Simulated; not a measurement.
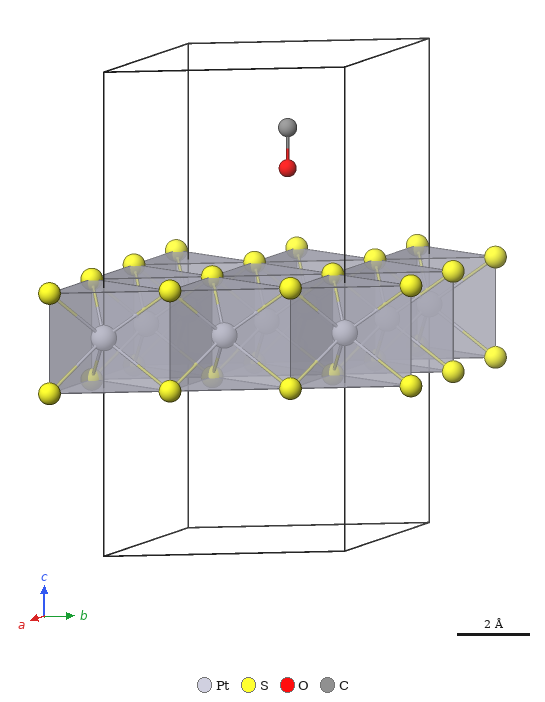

Fig. 1: The structure (polyhedral view of the cell of the calculation, with the vacuum cut short, seen slightly off an axis; polyhedra are completed across the faces of the cell). An atom can appear more than once, as a periodic image.

**Single-point calculation of Pt4CS8O (part 1 of 2)**

System: Pt4CS8O (slab, 14 atoms in the cell).
Method: DFT PBE+D3(BJ), scalar-relativistic, plane waves, PAW, PAW set soft_1, no spin polarisation.

Figures and captions count atoms from 1; the log counts them from 0 in places.

**Input file**
```yaml
crystal:
  lattice:
    - [6.8569262214, -1.0e-10, 0.0]
    - [-3.4284631106, 5.9382722996, 0.0]
    - [0.0, 0.0, 21.5845040338]
  atoms:
    - { symbol: Pt, position: [0.0, 0.0, 0.2509787581] }
    - { symbol: Pt, position: [0.0, 0.5, 0.2509787581] }
    - { symbol: Pt, position: [0.5, 0.0, 0.2509787581] }
    - { symbol: Pt, position: [0.5, 0.5, 0.2509787581] }
    - { symbol: S, position: [0.1666666667, 0.3333333333, 0.3166393827] }
    - { symbol: S, position: [0.1666666667, 0.8333333333, 0.3166393827] }
    - { symbol: S, position: [0.6666666667, 0.3333333333, 0.3166393827] }
    - { symbol: S, position: [0.6666666667, 0.8333333333, 0.3166393827] }
    - { symbol: S, position: [0.1666666667, 0.3333333333, 0.1853181335] }
    - { symbol: S, position: [0.1666666667, 0.8333333333, 0.1853181335] }
    - { symbol: S, position: [0.6666666667, 0.3333333333, 0.1853181335] }
    - { symbol: S, position: [0.6666666667, 0.8333333333, 0.1853181335] }
    - { symbol: O, position: [0.25, 0.5, 0.4417291228] }
    - { symbol: C, position: [0.25, 0.5, 0.4950080862] }
basis:
  ecutwfc: 420
kpoints:
  mp_grid: { grid: [6, 6, 1] }
hamiltonian:
  xc: pbe
  pseudopotentials: { kind: paw, paw: { folder: soft_1 } }
  dispersion: d3bj
scf:
  occupations: { method: gaussian, width: 0.1 }
output:
  forces: true
  eigenvalues: true
  write_density: true
  write_potential: true
  elf: true
  volumetric_format: npy
efield:
  axis: 3
  dipole_correction: true
  ramp_width: 0.04
```

Hardware: 1 thread of Intel Xeon (Sapphire Rapids), 32 GiB of memory available, shared host.

Launch command:
```bash
dft run input.yaml --threads 1 --pin off --max-ram 3072MiB --backend cpu --events-out ev --progress --plain --runs-dir out
```

**Output**
```
Engine: dft, x86_64-unknown-linux-gnu
Pseudopotentials: kind: paw
Pseudopotential: Pt, paw, valence charge 18, recommended cutoff 420 eV (normal), [file]
Pseudopotential: S, paw, valence charge 6, recommended cutoff 420 eV (normal), [file]
Pseudopotential: O, paw, valence charge 6, recommended cutoff 420 eV (normal), [file]
Pseudopotential: C, paw, valence charge 4, recommended cutoff 420 eV (normal), [file]
Functional definition: PBE
  parameter kappa = 0.804
  parameter beta = 0.06672455060314922
  exchange = pbe_x(kappa = kappa, mu = beta*pi^2/3)
  correlation = pbe_c(beta = beta)
Crystal: 14 atoms, lattice volume = 878.884 Å³
Basis set: ecut = 420 eV, 17221 PW (Γ), exchange–correlation on 96×96×300 points (8 copies of the dense FFT grid, shifted against one another)
Bands: 79, of which v1, the nominal top of the filled ones, is band 65 counted from 1 (64 counted from 0)
Symmetry: 2 space group operations
Space group: Cm (ITA 8), of the structure as read, at distance tolerance 9.6e-5 Å
k-points: 13 of 36 (time reversal used)
Non-local potential: Pt, projectors of the file, l = 0: 3, l = 1: 2, l = 2: 2, l = 3: 1
Non-local potential: S, projectors of the file, l = 0: 2, l = 1: 2, l = 2: 1
Non-local potential: O, projectors of the file, l = 0: 2, l = 1: 2, l = 2: 1
Non-local potential: C, projectors of the file, l = 0: 2, l = 1: 2, l = 2: 1
PAW form: soft (Blöchl's): semilocal exchange-correlation on the pseudo side does not see the compensation charge
PAW one-centre angular grid: Pt, 590 points (default); XC on 64 Gauss nodes
PAW one-centre angular grid: S, 110 points (default); XC on 64 Gauss nodes
PAW one-centre angular grid: O, 110 points (default); XC on 64 Gauss nodes
PAW one-centre angular grid: C, 110 points (default); XC on 64 Gauss nodes
Initial wavefunctions: pseudopotential atomic-orbital guess
Functional: x = pbe(κ = 0.804, μ = 0.2195149727645171), c = pbe(β = 0.06672455060314922)
SCF iter   1: F=—  HF=-58137.463964 eV  |F-HF|=—  |Δ(HF+E_count)|=         —  Δρ=5.04e-2  dr2=2.76e1  ethr=3.10e-3  p=-0.000 e·Å  D=-4.55e-7 V/Å  ΔV_dip=0.00 eV  dr2_dipole=2.67e-3  V_vac-E_F(+/−)=4.69/4.69 eV  ⟨swp⟩=8.8  Hψ=5001  notcnv=0
efield: sawtooth ramp at fractional position 0.8202 (placed from the atoms, in the widest stretch of the axis that holds none; the zero of the levels goes with the place), width 0.0400; the density the first Hamiltonian is built on has a dipole p = -0.000 e·Å; the dipole correction subtracts the counter field D = -4.55e-7 V/Å, which shifts the + side's vacuum level by +0.00 eV against the − side's; the planar-averaged density in the ramp window peaks in size at 4.4e-6 e/Å³
preconditioner: auto → LDOS  [metal: Δε(μ)=0.033 eV  Ē_g=7.869 eV  σ=0.100 eV  W_gap=0.18  n_scr=108 (ndim 8)  ℏωp=12.3 eV  f_vac=0.658  D(μ)=9.45/eV (n_scr^D=50)  β→1.0]
SCF iter   2: F=—  HF=-58135.165843 eV  |F-HF|=—  |Δ(HF+E_count)|=    2.30e0  Δρ=3.73e-2  dr2=1.17e1  ethr=3.10e-3  p=0.182 e·Å  D=3.75e-2 V/Å  ΔV_dip=-0.81 eV  dr2_dipole=1.15e-1  V_vac-E_F(+/−)=4.14/4.95 eV  ⟨swp⟩=3.0  Hψ=3027  notcnv=0  defer=78
SCF iter   3: F=—  HF=-58134.303903 eV  |F-HF|=—  |Δ(HF+E_count)|=   8.62e-1  Δρ=2.82e-2  dr2=7.16e0  ethr=3.10e-3  p=-0.259 e·Å  D=-5.32e-2 V/Å  ΔV_dip=1.15 eV  dr2_dipole=7.69e-2  V_vac-E_F(+/−)=6.23/5.08 eV  ⟨swp⟩=3.0  Hψ=2460  notcnv=0  defer=78
SCF iter   4: F=—  HF=-58132.835952 eV  |F-HF|=—  |Δ(HF+E_count)|=    1.47e0  Δρ=1.03e-2  dr2=1.02e0  ethr=3.10e-3  p=-0.111 e·Å  D=-2.28e-2 V/Å  ΔV_dip=0.49 eV  dr2_dipole=1.29e-2  V_vac-E_F(+/−)=5.63/5.14 eV  ⟨swp⟩=2.5  Hψ=1787  notcnv=0  defer=66
SCF iter   5: F=—  HF=-58132.619350 eV  |F-HF|=—  |Δ(HF+E_count)|=   2.17e-1  Δρ=2.49e-3  dr2=6.26e-2  ethr=7.82e-4  p=-0.028 e·Å  D=-5.82e-3 V/Å  ΔV_dip=0.13 eV  dr2_dipole=7.11e-4  V_vac-E_F(+/−)=5.27/5.15 eV  ⟨swp⟩=2.2  Hψ=1863  notcnv=0  defer=62
SCF iter   6: F=—  HF=-58132.608144 eV  |F-HF|=—  |Δ(HF+E_count)|=   1.12e-2  Δρ=1.89e-4  dr2=2.87e-4  ethr=4.81e-5  p=-0.003 e·Å  D=-5.73e-4 V/Å  ΔV_dip=0.01 eV  dr2_dipole=1.84e-8  V_vac-E_F(+/−)=5.18/5.17 eV  ⟨swp⟩=2.0  Hψ=1629  notcnv=0  defer=62
SCF iter   7: F=—  HF=-58132.608458 eV  |F-HF|=—  |Δ(HF+E_count)|=   3.14e-4  Δρ=6.31e-5  dr2=3.01e-5  ethr=2.21e-7  p=-0.003 e·Å  D=-5.64e-4 V/Å  ΔV_dip=0.01 eV  dr2_dipole=2.58e-7  V_vac-E_F(+/−)=5.19/5.18 eV  ⟨swp⟩=2.5  Hψ=1682  notcnv=0  defer=62
SCF iter   8: F=—  HF=-58132.608142 eV  |F-HF|=—  |Δ(HF+E_count)|=   3.16e-4  Δρ=1.52e-5  dr2=4.10e-6  ethr=2.32e-8  p=-0.002 e·Å  D=-4.38e-4 V/Å  ΔV_dip=0.01 eV  dr2_dipole=2.12e-9  V_vac-E_F(+/−)=5.19/5.18 eV  ⟨swp⟩=2.0  Hψ=1618  notcnv=0  defer=62
SCF iter   9: F=—  HF=-58132.608145 eV  |F-HF|=—  |Δ(HF+E_count)|=   2.47e-6  Δρ=5.71e-6  dr2=3.79e-7  ethr=3.16e-9  p=-0.002 e·Å  D=-4.14e-4 V/Å  ΔV_dip=0.01 eV  dr2_dipole=7.40e-10  V_vac-E_F(+/−)=5.19/5.18 eV  ⟨swp⟩=2.6  Hψ=1580  notcnv=0  defer=62
SCF iter  10: F=-58132.608145 eV  HF=-58132.608145 eV  |F-HF|=4.66e-8  |Δ(HF+E_count)|=   3.86e-7  Δρ=2.01e-6  dr2=4.32e-8  ethr=7.69e-11  p=-0.002 e·Å  D=-4.14e-4 V/Å  ΔV_dip=0.01 eV  dr2_dipole=1.07e-10  V_vac-E_F(+/−)=5.19/5.18 eV  ⟨swp⟩=24.0  Hψ=9411  notcnv=0
SCF 1 converged in 10 iterations: F = -58132.608145 eV  dr2 = 4.32e-8
  greatest PAW one-centre occupation: 1.000 electrons in one spin orbital (limit 2), on the Pt atom at site 0 (counted from 0), in its partial waves of l = 0
```

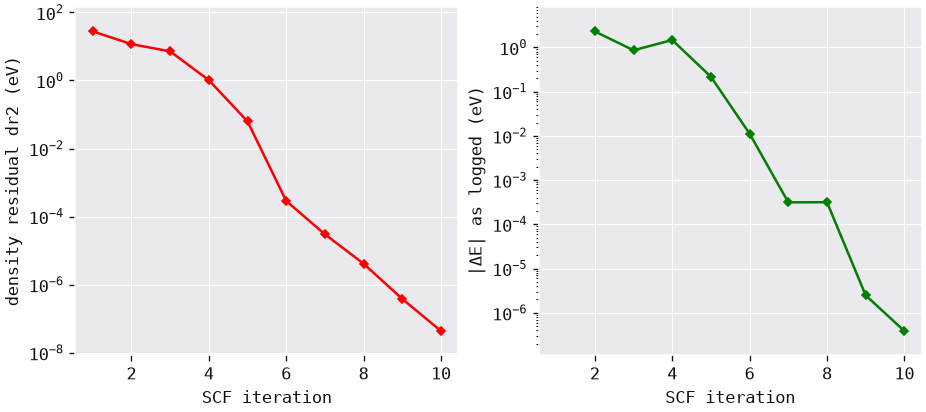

Fig. 2: Convergence of the self-consistent field: density residual dr2 and size of the energy change against the SCF iteration. The residual falls at every step.

```
WARN: The output density's exchange-correlation potential varies sharply where the density is thin. Do not read a vacuum level from v_tot or v_xc, or from such a field of the output density. On a cell that repeats whose density bears no net charge and no dipole along the vacuum's axis use v_es (v_loc + v_h of the components); under efield.dipole_correction with no amplitude use v_es + v_field, which holds any external_charges[].barrier, or the levels of the report's work_function block, which leave it out; under a non-zero efield.amplitude the vacuum is tilted and has no level; on a cell that repeats and bears such a dipole with no correction it is tilted too, and efield.dipole_correction with no amplitude gives each side of its ramp a level where efield: is served; in a cell that repeats whose density bears a net charge (total_charge, or a fill off its count) it is curved and has none; of a slab under crystal.periodic whose density bears no net charge use v_es, which has a level on each side, short of where the two are joined; of another it falls or rises all the way out and has none; of a slab beside external_charges read slab_vacuum_level instead, which it has where they leave it neutral. The grid or the basis barely resolves most such structure, and the values can differ between equally converged runs; as a rule a tighter scf.convergence.dr2_threshold does not remove it. Where the density itself ripples (under the LDA too) a higher basis.ecutwfc lessens it. The files hold the spikes' plane waves up to the density's cutoff. Files: v_tot_of_output_density and the like, and their columns of v_z.tsv (output.write_potential); v_xc_of_output_density and the like, and their columns of v_comp_z.tsv (output.write_potential_components). Measured: with its Gaussian average of σ = 0.25 Å subtracted twice, the exchange-correlation potential is over 0.1 eV at 1670 of the grid points where the equally averaged density (valence and model cores) is under 1e-3 e/Å³, and 0.405 eV at the most among them, at an averaged density of 8.5e-4 e/Å³. The input density's (outcome.potential() and, of a run that writes arrays, v_tot and v_xc) is over 0.1 eV, so measured, at 1682 points of its own thin density, 0.404 eV at the most. See output.write_potential in the manual, Limitations
SCF converged after 10 iterations
Free energy (F): -58132.608145 eV
Harris-Foulkes:  -58132.608145 eV  (|F-HF|=4.66e-8)
Internal energy: -58132.578668 eV  (E = F + TS)
E sigma→0 (E₀):  -58132.593407 eV
Entropy (-TS):   -0.029477 eV (-2.105 meV/atom)
Fermi energy:    -0.807254 eV
Dipole field:    D = -0.000407 V/Å  (p = -0.001978 e·Å, saw-weighted, corrected)
Work function:   Φ+ = 5.1900 eV   Φ− = 5.1812 eV
Levels:          The Fermi level and band energies are counted from a zero that moves with the ramp; work functions are not
--- Per-component energies (eV) ---
  E_band       = -2783.432728
  E_kinetic    = 3459.979009
  E_local      = -91972.176000  (includes V_loc(G=0)·N_el)
  E_nonlocal   = 1171.763830
  E_hartree    = 43915.583451
  E_xc         = -1744.530529
  E_vxc        = -1876.806958  (∫ρ·V_xc dr)
  E_paw        = -43065.060491  (= ΣΔE_a)
  E_vpaw       = -1397.316145  (= ΣTr[D̂ρ^β])
  E_aug_tail   = 0.005284  (compensation charges beyond the density's cutoff)
  E_efield     = 0.000000  (sawtooth field / dipole correction)
  E_vefield    = -0.083261  (∫n·V_field dr)
  E_ewald      = 30105.404290
  E_disp       = -3.547515  (pairwise vdW)
  E_smearing   = -0.029477  (= −TS)
  E_closure    = 0.000000  (closes the sum)
  Σ components = -58132.608145   (vs F -58132.608145, Δ=0.00e0)
--- Forces (eV/Å), atoms counted from 1 ---
  atom   1  Pt     0.00000000     0.05913259     0.02753879
  atom   2  Pt     0.00013541    -0.02075053     0.01180198
  atom   3  Pt     0.00000000     0.01185763    -0.00303304
  atom   4  Pt    -0.00013541    -0.02075053     0.01180198
  atom   5  S     -0.00000000    -0.24079419    -0.40779713
  atom   6  S     -0.03259773     0.03711108    -0.01424724
  atom   7  S     -0.00000000    -0.00680978    -0.00274492
  atom   8  S      0.03259773     0.03711108    -0.01424724
  atom   9  S     -0.00000000    -0.00417202     0.03853714
  atom  10  S      0.01065982     0.00498723    -0.00097376
  atom  11  S     -0.00000000    -0.00796205     0.02291504
  atom  12  S     -0.01065982     0.00498723    -0.00097376
  atom  13  O      0.00000000     0.16151503     1.81594114
  atom  14  C     -0.00000000    -0.01546600    -1.48455051
  max |Σ_I F_I| component: 3.15e-5 eV/Å
--- Band table (eV; the first three rows and the last of 13) ---
```

Timing: the PBE+D3(BJ) single point behind this (14 atoms in its input) took 87 s on one thread of Intel Xeon Platinum 8488C (Sapphire Rapids). The machine was shared, so the time is rough. The program was a development build.
